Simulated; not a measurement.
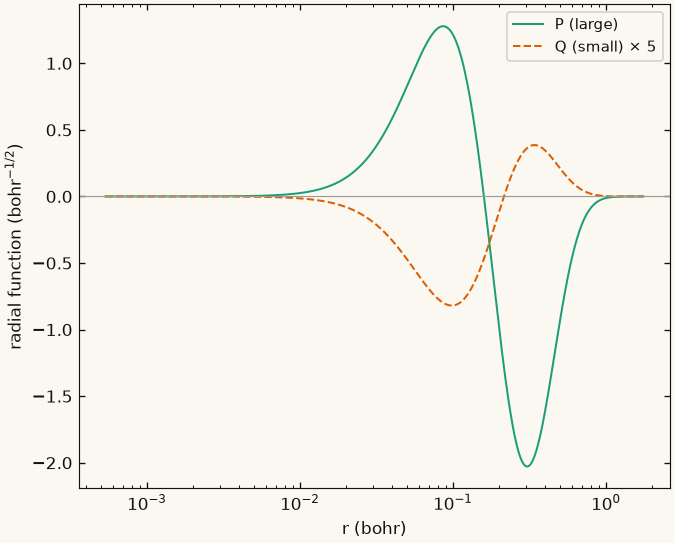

System: Pu⁴⁴⁺ (Z = 94, 50 electrons), configuration [Kr] 4d8 4f4 5p2 (4d3/2: 4, 4d5/2: 4, 4f5/2: 4, 5p1/2: 2). Method: Dirac Kohn-Sham, RPBE, spin-unpolarised, spherical densities, point nucleus; computed with the in-house radial solver.

```
Z 94
configuration [Kr] 4d8 4f4 5p2
relativity Dirac
functional rpbe,pbe
spin unpolarised
j_filling energy
nucleus point
c 137.035999084
```

Launched within a batch that task.json describes:
```bash
python run_ks.py task.json out
```

The plot shows the large and small radial components of one occupied spinor.

Question: Which spinor (n, l, j) is it?

Answer: It is 4d5/2. The spinor has κ = −3: the large component has l = 2 and 1 radial node (r = 0.159 bohr), the small one has l = 3. The small component carries 0.36 % of the norm; ⟨r⟩ = 0.318 bohr and the eigenvalue is −2479 eV. The nodes of P give n − l − 1 and its extent picks the shell; Q has as many nodes as P for κ < 0 and one more for κ > 0.

The run behind this took 0.18 s of wall time on one thread (processor not recorded).
